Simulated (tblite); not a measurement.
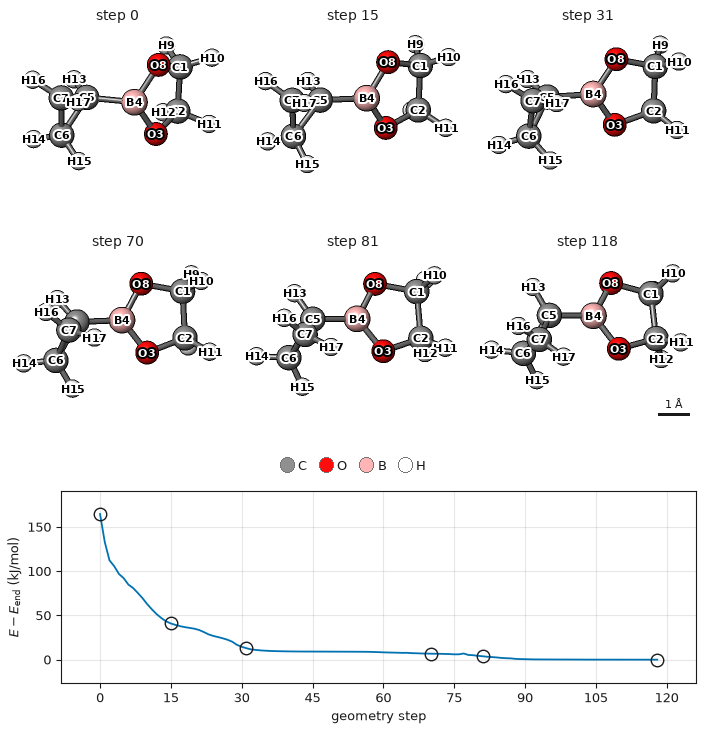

Frames of a relaxation of C₅H₉BO₂, marked on the history of the run. The picture is a ball-and-stick view, seen at a tilt.

Method: GFN2-xTB geometry optimisation, gas phase in tblite 0.8.0. 

Question: What happens along the run?

Answer: The energy falls by 164.6 kJ/mol in 118 geometry steps. The largest move after the best rigid fit is that of O8, 1.43 Å. Largest moves by element: O 1.43 Å, H 1.32 Å, B 0.80 Å, C 0.60 Å. Near-neighbour distances that change, for instance: B4–O8 1.465 → 1.368 Å, O3–B4 1.452 → 1.370 Å, C7–H17 1.116 → 1.079 Å, C6–C7 1.518 → 1.486 Å. Among the angles between lasting bonds that change: C1–O8–B4 100.4° → 109.1°, H14–C6–H15 122.4° → 114.2°, C2–O3–B4 101.0° → 109.1°. From step 0 to 15: H9 moves most (0.51 Å), energy −123.7 kJ/mol. From step 15 to 31: H17 moves most (0.63 Å), energy −27.9 kJ/mol. From step 31 to 70: H15 moves most (0.44 Å), energy −6.21 kJ/mol. From step 70 to 81: H atoms move most (0.33 Å), energy −2.89 kJ/mol. From step 81 to 118: H atoms move most (0.49 Å), energy −3.87 kJ/mol.

```csv
step,"E − E(0), kJ/mol"
0,0.00
1,-31.54
2,-52.29
3,-58.95
4,-67.71
5,-72.43
6,-79.70
7,-83.58
8,-89.17
9,-95.08
10,-101.88
16,-125.32
21,-131.06
27,-142.07
33,-153.55
38,-155.03
44,-155.40
50,-155.51
55,-155.63
61,-156.46
67,-157.32
73,-158.09
78,-159.23
84,-162.04
90,-164.01
95,-164.34
101,-164.45
107,-164.53
112,-164.55
118,-164.57
```

Timing: the GFN2-xTB geometry optimisation behind this (17 atoms in its input) took 1.2 s (wall time) on one thread of Arm Neoverse N1, with a peak memory of 0.18 GiB. The host was shared with other jobs.
